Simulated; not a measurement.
# Ta2N(OH)2 MXene monolayer in a perpendicular field

Wanted: the out-of-plane response of the Ta2N(OH)2 MXene monolayer. A positive field points along +c.

Calculated with an electronic-structure code; plane-wave DFT, PBE-D3(BJ), built-in PAW.

## 1. The structure

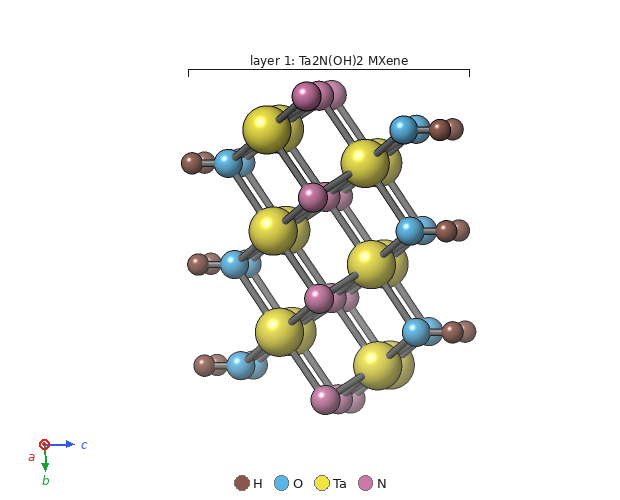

Start, viewed from the side, with the c axis across the page; hydrogen brown, oxygen blue, tantalum yellow, nitrogen pink. 2×3×1 cells are drawn. Some periodic images of atoms are drawn too.

The cell holds 7 atoms: 2 H, 2 O, 2 Ta and 1 N. Its edges and angles: a = 3.155 Å, b = 3.155 Å, c = 44.782 Å, α = 90.0°, β = 90.0°, γ = 120.0°. Vacuum lies along c.

## 2. Relaxing the slab

The starting cell is a guess, so the in-plane lattice and the atoms are relaxed first, with the slab cut off from its images along the normal.

The input, input.yaml:

```yaml
crystal:
  lattice:
    - [3.15458, 0.0, 0.0]
    - [-1.57729, 2.7319464183, 0.0]
    - [0.0, 0.0, 44.781688773]
  atoms:
    - { symbol: H, position: [0.3333333333, 0.6666666667, 0.4231640324] }
    - { symbol: O, position: [0.3333333333, 0.6666666667, 0.4450479771] }
    - { symbol: Ta, position: [0.6666666667, 0.3333333333, 0.4722048619], spin: 1.0 }
    - { symbol: "N", position: [0.0, 0.0, 0.5] }
    - { symbol: Ta, position: [0.3333333333, 0.6666666667, 0.5277951381], spin: 1.0 }
    - { symbol: O, position: [0.6666666667, 0.3333333333, 0.5549520229] }
    - { symbol: H, position: [0.6666666667, 0.3333333333, 0.5768359676] }
  periodic: [true, true, false]
magnetization:
  spin_polarized: true
kpoints:
  mp_grid: { grid: [12, 12, 1] }
hamiltonian:
  xc: pbe
  dispersion: d3bj
scf:
  occupations: { method: fermi_dirac, width: 0.05 }
  convergence: { dr2_threshold: 1.0e-09 }
relax:
  f_tol: 0.004
  max_steps: 90
  cell: {}
output:
  write_potential: true
  write_density: true
  volumetric_format: npy
```

Command:

```sh
dft run input.yaml --threads 4 --pin off --max-ram 6144MiB --backend cpu --events-out ev --progress --plain --runs-dir out
```

Numbers of over 12 decimals in the logs are rounded to 6 here.

The log of the run:

```text
Warning: relax.cell: scf.convergence.dr2_threshold = 1e-9 eV is looser than the 2.45621433113e-10 eV advised for a relaxation that steers and ends on the stress (1e-10 eV for each atom of the cell: 7, times the square of relax.cell.stress_2d_tol = 0.05 N/m over 16.9 Å (the atoms' height at the walk's start and 5 Å past either face), 2.962e-2 GPa, over a crystal's default 0.05). What an SCF threshold leaves in a stress goes as its square root, and in the free energy as the threshold itself, and one threshold admits the most on a small cell: [figures from the program's tests cut] Set scf.convergence.dr2_threshold to 2.45621433113e-10 eV or tighter. [rest of the remark cut]
Engine: dft, x86_64-unknown-linux-gnu
Pseudopotentials: kind: paw
Pseudopotential: H, paw, valence charge 1, recommended cutoff 420 eV (normal), H.paw
Pseudopotential: O, paw, valence charge 6, recommended cutoff 420 eV (normal), O.paw
Pseudopotential: Ta, paw, valence charge 13, recommended cutoff 420 eV (normal), Ta.paw
Pseudopotential: N, paw, valence charge 5, recommended cutoff 420 eV (normal), N.paw
Functional definition: PBE
  parameter kappa = 0.804
  parameter beta = 0.066725
  exchange = pbe_x(kappa = kappa, mu = beta*pi^2/3)
  correlation = pbe_c(beta = beta)
Crystal: 7 atoms, lattice volume = 385.935 Å³
Basis set: ecut = 420 eV, 7457 PW (Γ), exchange–correlation on 48×48×600 points (8 copies of the dense FFT grid, shifted against one another)
Bands: 31, of which v1, the nominal top of the filled ones, is band 23 counted from 1 (22 counted from 0)
Symmetry: 12 space group operations
Space group: P-3m1 (ITA 164), of the structure as read, at distance tolerance 7.3e-5 Å
Magnetic group: BNS 164.85 (UNI 1315), of the structure as read, at distance tolerance 7.3e-5 Å
k-points: 19 of 144
Non-local potential: H, projectors of the file, l = 0: 2, l = 1: 1
Non-local potential: O, projectors of the file, l = 0: 2, l = 1: 2, l = 2: 1
Non-local potential: Ta, projectors of the file, l = 0: 3, l = 1: 2, l = 2: 2, l = 3: 1
Non-local potential: N, projectors of the file, l = 0: 2, l = 1: 2, l = 2: 1
PAW form: soft (Blöchl's): semilocal exchange-correlation on the pseudo side does not see the compensation charge
PAW one-centre angular grid: H, 110 points (default); XC on 64 Gauss nodes
PAW one-centre angular grid: O, 110 points (default); XC on 64 Gauss nodes
PAW one-centre angular grid: Ta, 590 points (default); XC on 64 Gauss nodes
PAW one-centre angular grid: N, 110 points (default); XC on 64 Gauss nodes
Initial density: superposition of atomic densities (neutral atoms: chi_scale 0, normalization atom)
Starting moments: Σ|m| = 2 μB on 2 of 7 sites
Initial wavefunctions: pseudopotential atomic-orbital guess
Functional: x = pbe(κ = 0.804, μ = 0.219515), c = pbe(β = 0.066725)
SCF iter   1: F=—  HF=-21422.577484 eV  |F-HF|=—  |Δ(HF+E_count)|=         —  Δρ=3.23e-2 (↑3.23e-2 ↓3.03e-2)  dr2=2.25e1  dr2_m=9.12e-2  M=1.041 μB ∫|m|=1.065 μB  β_m=0.30  ethr=3.10e-3  ⟨swp⟩=18.4  Hψ=9485  notcnv=0
Mixer restart at iter 1: flushing history
preconditioner: auto → LDOS  [metal: Δε(μ)=0.042 eV  Ē_g=11.490 eV  σ=0.050 eV  W_gap=0.20  n_scr=26 (ndim 8)  ℏωp=9.5 eV  f_vac=0.788  D(μ)=2.70/eV (n_scr^D=16)]
spin=Collinear: LDOS preconditioning applied to the charge; magnetization (m = ρ↑ − ρ↓) channel mixes plain (no charge-response kernel on spin).
SCF iter   2: F=—  HF=-21419.396422 eV  |F-HF|=—  |Δ(HF+E_count)|=    3.18e0  Δρ=2.09e-2 (↑2.09e-2 ↓1.93e-2)  dr2=1.03e1  dr2_m=5.22e-2  M=0.967 μB ∫|m|=0.995 μB  β_m=0.51  ethr=3.10e-3  ⟨swp⟩=4.1  Hψ=2865  notcnv=0  defer=40
SCF iter   3: F=—  HF=-21417.697366 eV  |F-HF|=—  |Δ(HF+E_count)|=    1.70e0  Δρ=8.14e-3 (↑8.14e-3 ↓6.26e-3)  dr2=3.07e0  dr2_m=1.83e-2  M=0.590 μB ∫|m|=0.631 μB  β_m=0.58  ethr=3.10e-3  ⟨swp⟩=7.3  Hψ=3838  notcnv=0  defer=50
SCF iter   4: F=—  HF=-21417.503358 eV  |F-HF|=—  |Δ(HF+E_count)|=   1.94e-1  Δρ=3.81e-3 (↑3.81e-3 ↓2.53e-3)  dr2=6.27e-1  dr2_m=7.92e-3  M=0.560 μB ∫|m|=0.588 μB  β_m=0.75  ethr=3.10e-3  ⟨swp⟩=4.2  Hψ=2291  notcnv=0  defer=51
SCF iter   5: F=—  HF=-21417.502210 eV  |F-HF|=—  |Δ(HF+E_count)|=   1.15e-3  Δρ=1.31e-3 (↑1.31e-3 ↓7.77e-4)  dr2=6.28e-2  dr2_m=2.83e-3  M=0.417 μB ∫|m|=0.438 μB  β_m=0.88  ethr=1.39e-3  ⟨swp⟩=5.3  Hψ=2695  notcnv=0  defer=44
SCF iter   6: F=—  HF=-21417.520766 eV  |F-HF|=—  |Δ(HF+E_count)|=         —  Δρ=1.12e-3 (↑1.12e-3 ↓1.04e-3)  dr2=6.27e-3  dr2_m=3.98e-3  M=0.161 μB ∫|m|=0.179 μB  β_m=0.88  ethr=1.39e-4  ⟨swp⟩=4.7  Hψ=2529  notcnv=0  defer=43
SCF iter   7: F=—  HF=-21417.522323 eV  |F-HF|=—  |Δ(HF+E_count)|=   1.56e-3  Δρ=4.49e-4 (↑4.48e-4 ↓4.49e-4)  dr2=1.55e-3  dr2_m=6.79e-4  M=0.080 μB ∫|m|=0.089 μB  β_m=0.94  ethr=1.39e-5  ⟨swp⟩=3.1  Hψ=2468  notcnv=0  defer=43
SCF iter   8: F=—  HF=-21417.523181 eV  |F-HF|=—  |Δ(HF+E_count)|=   8.59e-4  Δρ=1.25e-4 (↑1.25e-4 ↓1.09e-4)  dr2=6.59e-5  dr2_m=4.28e-5  M=0.017 μB ∫|m|=0.020 μB  β_m=0.97  ethr=3.44e-6  ⟨swp⟩=3.1  Hψ=2538  notcnv=0  defer=43
SCF iter   9: F=—  HF=-21417.523261 eV  |F-HF|=—  |Δ(HF+E_count)|=   7.97e-5  Δρ=3.67e-5 (↑2.89e-5 ↓3.67e-5)  dr2=1.08e-5  dr2_m=2.23e-6  M=0.001 μB ∫|m|=0.003 μB  β_m=0.97  ethr=1.46e-7  ⟨swp⟩=3.9  Hψ=2794  notcnv=0  defer=43
SCF iter  10: F=—  HF=-21417.523267 eV  |F-HF|=—  |Δ(HF+E_count)|=   5.74e-6  Δρ=1.34e-5 (↑1.34e-5 ↓1.22e-5)  dr2=8.80e-6  dr2_m=2.28e-7  M=-0.000 μB ∫|m|=0.001 μB  β_m=0.88  ethr=2.39e-8  ⟨swp⟩=3.8  Hψ=2840  notcnv=0  defer=43
SCF iter  11: F=—  HF=-21417.523266 eV  |F-HF|=—  |Δ(HF+E_count)|=   5.97e-7  Δρ=6.10e-6 (↑6.10e-6 ↓5.50e-6)  dr2=4.61e-7  dr2_m=2.41e-8  M=0.000 μB ∫|m|=0.000 μB  β_m=0.79  ethr=1.96e-8  ⟨swp⟩=3.1  Hψ=2194  notcnv=0  defer=43
SCF iter  12: F=—  HF=-21417.523266 eV  |F-HF|=—  |Δ(HF+E_count)|=   7.10e-8  Δρ=2.13e-6 (↑1.84e-6 ↓2.13e-6)  dr2=3.69e-8  dr2_m=7.12e-9  M=0.000 μB ∫|m|=0.000 μB  β_m=0.85  ethr=1.02e-9  ⟨swp⟩=3.7  Hψ=2469  notcnv=0  defer=43
SCF iter  13: F=—  HF=-21417.523267 eV  |F-HF|=—  |Δ(HF+E_count)|=   8.82e-8  Δρ=8.56e-7 (↑8.56e-7 ↓6.05e-7)  dr2=5.76e-9  dr2_m=1.27e-9  M=0.000 μB ∫|m|=0.000 μB  β_m=0.91  ethr=8.21e-11  ⟨swp⟩=3.3  Hψ=2500  notcnv=0  defer=43
SCF iter  14: F=—  HF=-21417.523267 eV  |F-HF|=—  |Δ(HF+E_count)|=   7.21e-9  Δρ=2.75e-7 (↑2.75e-7 ↓2.56e-7)  dr2=7.50e-10  dr2_m=1.62e-10  M=0.000 μB ∫|m|=0.000 μB  β_m=0.96  ethr=1.28e-11  ⟨swp⟩=4.1  Hψ=2877  notcnv=0  defer=43
[...]
relax step  11: F+E_penalty+E_count = -21418.23529386 eV  Δ(F+E_penalty+E_count) = +6.100e-4 eV  max|allowed force component| = 3.715e-3 eV/Å  Δτ_max = 0.0057 Å  P = +0.039 N/m  Ω = 407.835 Å³  energy of the carried Pulay correction = -1.038e-3 eV  fix = [c, alpha, beta]  reactions: c +0.000 N/m  (8 SCF iters, accepted)
iter 1 solved again at ethr=7.41e-8 eV; its pass at ethr=3.10e-3 eV (dr2=3.34e-5 eV) is discarded
SCF iter   1: F=—  HF=-21418.235285 eV  |F-HF|=—  |Δ(HF+E_count)|=         —  Δρ=1.70e-5 (↑1.70e-5 ↓1.70e-5)  dr2=1.12e-6  dr2_m=7.59e-12  M=-0.000 μB ∫|m|=0.000 μB  β_m=0.65  ethr=7.41e-8  ⟨swp⟩=8.0  Hψ=15552  notcnv=0
preconditioner: auto → LDOS  [metal: Δε(μ)=0.060 eV  Ē_g=9.862 eV  σ=0.050 eV  W_gap=0.29  n_scr=22 (ndim 8)  ℏωp=9.2 eV  f_vac=0.787  D(μ)=2.25/eV (n_scr^D=14)]
spin=Collinear: LDOS preconditioning applied to the charge; magnetization (m = ρ↑ − ρ↓) channel mixes plain (no charge-response kernel on spin).
SCF iter   2: F=—  HF=-21418.236010 eV  |F-HF|=—  |Δ(HF+E_count)|=   7.24e-4  Δρ=5.90e-6 (↑5.89e-6 ↓5.90e-6)  dr2=1.73e-7  dr2_m=2.60e-12  M=-0.000 μB ∫|m|=0.000 μB  β_m=0.44  ethr=2.49e-9  ⟨swp⟩=4.4  Hψ=2562  notcnv=0
SCF iter   3: F=—  HF=-21418.236120 eV  |F-HF|=—  |Δ(HF+E_count)|=   1.11e-4  Δρ=4.22e-6 (↑4.22e-6 ↓4.21e-6)  dr2=1.02e-7  dr2_m=1.66e-12  M=-0.000 μB ∫|m|=0.000 μB  β_m=0.72  ethr=3.85e-10  ⟨swp⟩=3.1  Hψ=1633  notcnv=0
SCF iter   4: F=—  HF=-21418.236274 eV  |F-HF|=—  |Δ(HF+E_count)|=   1.53e-4  Δρ=1.07e-6 (↑1.07e-6 ↓1.07e-6)  dr2=2.29e-8  dr2_m=5.02e-13  M=-0.000 μB ∫|m|=0.000 μB  β_m=0.85  ethr=2.27e-10  ⟨swp⟩=3.3  Hψ=1801  notcnv=0
SCF iter   5: F=—  HF=-21418.236308 eV  |F-HF|=—  |Δ(HF+E_count)|=   3.39e-5  Δρ=3.50e-7 (↑3.50e-7 ↓3.46e-7)  dr2=1.18e-8  dr2_m=2.05e-13  M=-0.000 μB ∫|m|=0.000 μB  β_m=0.92  ethr=5.09e-11  ⟨swp⟩=3.5  Hψ=1954  notcnv=0
SCF iter   6: F=—  HF=-21418.236310 eV  |F-HF|=—  |Δ(HF+E_count)|=   2.12e-6  Δρ=1.38e-7 (↑1.38e-7 ↓1.36e-7)  dr2=4.37e-9  dr2_m=4.05e-14  M=-0.000 μB ∫|m|=0.000 μB  β_m=0.96  ethr=2.62e-11  ⟨swp⟩=2.3  Hψ=1517  notcnv=0
SCF iter   7: F=-21418.236310 eV  HF=-21418.236310 eV  |F-HF|=7.46e-10  |Δ(HF+E_count)|=   2.16e-7  Δρ=6.96e-8 (↑6.96e-8 ↓6.77e-8)  dr2=6.28e-10  dr2_m=1.97e-14  M=-0.000 μB ∫|m|=0.000 μB  ethr=2.22e-12  ⟨swp⟩=17.7  Hψ=10104  notcnv=0
the starting moments were not kept: the SCF closed with an absolute magnetisation of 1.1e-6 μB, where they sum to 2 μB in size (2 sites). That is at most 0.1 of that sum. Measured as dr2_m measures the in/out step, that magnetisation stands 4.5e-14 eV from none, at or under the dr2_threshold of 1.0e-9 eV: it is no larger than a step whose dr2_m would equal this threshold.
SCF 12 converged in 7 iterations: F = -21418.236310 eV  dr2 = 6.28e-10
relax step  12: F+E_penalty+E_count = -21418.23630997 eV  Δ(F+E_penalty+E_count) = -1.016e-3 eV  max|allowed force component| = 3.659e-3 eV/Å  Δτ_max = 0.0000 Å  P = +0.047 N/m  Ω = 407.835 Å³  fix = [c, alpha, beta]  reactions: c +0.000 N/m  stress off target by 4.65e-2 N/m on what of the cell is left free  SCF on the basis re-selected at this cell (its energy is not comparable with the rows above)  (7 SCF iters)
basis re-selected at this cell: Δ(F+E_penalty+E_count) = -1.016e-3 eV, ΔP = +0.007 N/m vs the last step (what re-selecting the basis moved, of the pressure what is left beyond the Pulay correction that the steps carried, after the strain that the cell walked since its last selection, with what the two solves' SCF thresholds leave and, on support functions, any second-order correction that the steps lacked; it is no m [...]
WARN: The output density's exchange-correlation potential varies sharply where the density is thin. Do not read a vacuum level from v_tot or v_xc, or from such a field of the output density. On a cell that repeats whose density bears no net charge and no dipole along the vacuum's axis use v_es (v_loc + v_h of the components); under efield.dipole_correction with no amplitude use v_es + v_field, which holds any externa [...]
SCF converged after 7 iterations
Magnetization: -0.0000 μB (22.5000 up, 22.5000 down)
Absolute magnetization: 0.0000 μB (∫|ρ↑−ρ↓|, with the PAW one-centre terms)
Spin contamination: 0.0000 ħ² per cell (⟨S²⟩ above its minimum at these occupations)
Per-site moments (μB) at R_I (Å): [(-1.3307879445441037e-8, 0.405439), (-8.093478030129101e-9, 0.405439), (-1.932255621092574e-8, 0.883875), (-7.3293728631378445e-9, 0.883875), (-1.932255614941284e-8, 0.883875), (-8.093478017125206e-9, 0.405439), (-1.3307879432179298e-8, 0.405439)]
Free energy (F): -21418.236310 eV
Harris-Foulkes:  -21418.236310 eV  (|F-HF|=7.46e-10)
Internal energy: -21418.217892 eV  (E = F + TS)
E sigma→0 (E₀):  -21418.227101 eV
Entropy (-TS):   -0.018418 eV (-2.631 meV/atom)
Fermi energy:    -2.766440 eV
--- Per-component energies (eV) ---
  E_band       = -1111.830652
  E_kinetic    = 1249.219774
  E_local      = -188850.508419  (includes V_loc(G=0)·N_el)
  E_nonlocal   = 175.194130
  E_hartree    = 93665.610006
  E_xc         = -662.879088
  E_vxc        = -696.547636  (∫ρ·V_xc dr)
  E_paw        = -17239.795590  (= ΣΔE_a)
  E_vpaw       = -320.406365  (= ΣTr[D̂ρ^β])
  E_aug_tail   = 0.003038  (compensation charges beyond the density's cutoff)
  E_ewald      = 90246.201401
  E_disp       = -1.263144  (pairwise vdW)
  E_smearing   = -0.018418  (= −TS)
  E_closure    = -0.000000  (closes the sum)
  Σ components = -21418.236310   (vs F -21418.236310, Δ=0.00e0)
--- Forces (eV/Å), atoms counted from 1 ---
  atom   1  H      0.00000000     0.00000000     0.00165039
  atom   2  O      0.00000000     0.00000000    -0.00279561
  atom   3  Ta    -0.00000000    -0.00000000    -0.00365941
  atom   4  N      0.00000000     0.00000000     0.00000000
  atom   5  Ta    -0.00000000     0.00000000     0.00365941
  atom   6  O      0.00000000     0.00000000     0.00279561
  atom   7  H     -0.00000000    -0.00000000    -0.00165039
  max |Σ_I F_I| component: 1.85e-17 eV/Å
--- 2D stress c σ (N/m, compression-positive) ---
        0.046532       0.000000      -0.000000
        0.000000       0.046532      -0.000000
       -0.000000      -0.000000       0.000000
  P = ½ c Tr σ = 0.0465 N/m
--- Band table (eV; the first three rows and the last of 38) ---
  k-point 0 ↑: bands = [... 19 lower, -8.1944, -5.0013, -5.0013, -3.6108, -3.1345, -3.0132, -2.6368, -1.0116, ... 4 higher]
  k-point 1 ↑: bands = [... 19 lower, -8.3061, -5.1896, -4.8231, -3.4249, -2.9976, -2.9626, -2.4551, -1.1731, ... 4 higher]
  k-point 2 ↑: bands = [... 19 lower, -8.5389, -5.6203, -4.3558, -3.3157, -2.7937, -2.5960, -1.8952, -1.2830, ... 4 higher]
  k-point 18 ↓: bands = [... 19 lower, -9.3236, -4.3168, -4.3168, -3.7676, -0.8377, -0.8377, -0.2370, 0.8039, ... 4 higher]
  the weakly bound empty levels are not read free of the cell's end (no_gap_told)
--- Relaxed structure (10 steps of the walk, 9 accepted, 2 SCFs on fresh bases) ---
  F+E_penalty+E_count = -21418.23630997 eV   max|allowed force component| = 3.659e-3 eV/Å   (the final SCF, on the basis selected at the relaxed cell)
  cell:  # Å, volume = 407.8346 Å³
    - [3.242847, 0, 0]
    - [-1.621424, 2.808388, 0]
    - [0, 0, 44.781688773]
  atoms:
    - { symbol: H, position: [0.333333, 0.666667, 0.425890] }
    - { symbol: O, position: [0.333333, 0.666667, 0.447838] }
    - { symbol: Ta, position: [0.666667, 0.333333, 0.476730] }
    - { symbol: N, position: [0, 0, 0.500000] }
    - { symbol: Ta, position: [0.333333, 0.666667, 0.523270] }
    - { symbol: O, position: [0.666667, 0.333333, 0.552162] }
    - { symbol: H, position: [0.666667, 0.333333, 0.574110] }
```

It took 2.2 min on 4 threads of Intel Xeon Platinum 8259CL at 2.50GHz (Skylake/Cascade Lake), shared host; peak memory 1.1 GiB; 8.2 min of CPU time.

Relaxation path:

```tsv
step	energy less that of the first step (eV)	largest force component (eV/Å)	volume (Å³)
1	0.0000	2.9528	385.93
2	-0.4516	0.6992	372.05
3	-0.4193	3.1446	391.70
4	-0.5908	0.3619	385.61
5	-0.6838	0.3730	401.29
6	-0.6897	0.2944	403.45
7	-0.6923	0.1009	406.54
8	-0.6927	0.0050	406.44
9	-0.6928	0.0018	406.35
10*	-0.7126	0.0035	406.35
11	-0.7120	0.0037	407.83
12*	-0.7130	0.0037	407.83
```

Relaxation steps marked * repeat the geometry before them on a plane-wave basis chosen anew for their cell, so energy and pressure can jump there. Relaxation step 3 was tried and not accepted.

Forces are held to the 12 operations that the run works with; a distortion that breaks them can't arise in this run.

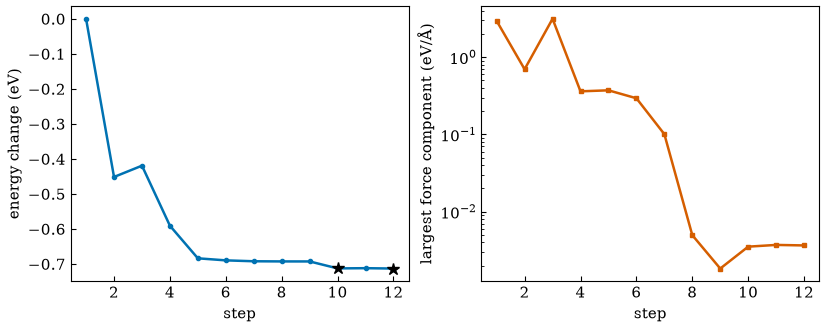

Energy and largest force along the relaxation. Stars mark steps on a basis chosen anew.

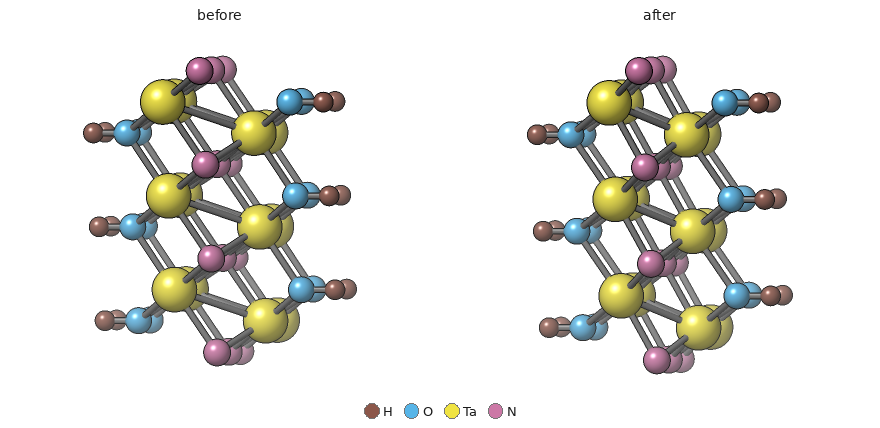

Before and after, at one scale.

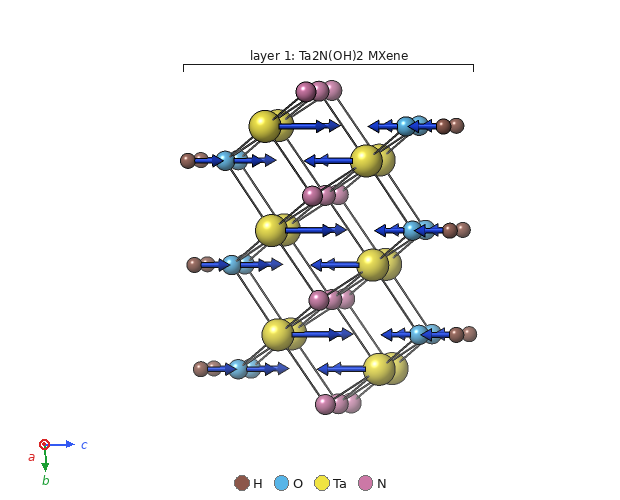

Displacements in the relaxation, exaggerated, measured against the changing cell; the longest in the cell stands for 0.20 Å. 2×3×1 cells are drawn. Some periodic images of atoms are drawn too.

```tsv
cell as run	before	after	change
a (Å)	3.155	3.243	+2.8 %
b (Å)	3.155	3.243	+2.8 %
```

The atoms that moved most (Å, along periodic axes as changes of fractional coordinates times the final cell, across vacuum about the mean position):

```tsv
atom	dx	dy	dz	length
Ta5	0.000	0.000	-0.203	0.203
Ta3	0.000	0.000	0.203	0.203
O6	0.000	0.000	-0.125	0.125
O2	0.000	0.000	0.125	0.125
H7	0.000	0.000	-0.122	0.122
H1	0.000	0.000	0.122	0.122
```

Numbers from this step:

```yaml
energy_at_zero_smearing: -21418.2271 eV
```

The lattice constant a goes from 3.155 to 3.243 Å.

(Continued in part 2 of 3.)

[Logs are printed without paths, hosts, clocks, repeated set-up lines and the standing remarks that a program may print on its own settings, such as how far it seeks lower states.]

[Hosts, paths, dates, database ids (printed as entryN), source tags and the programs' standing remarks are cut or masked in the printed files.]

[Maps of the electrostatic potential energy from the program leave out the sawtooth potential of an applied field or a dipole correction, so their vacuum need not be flat; planar profiles and work functions include it.]
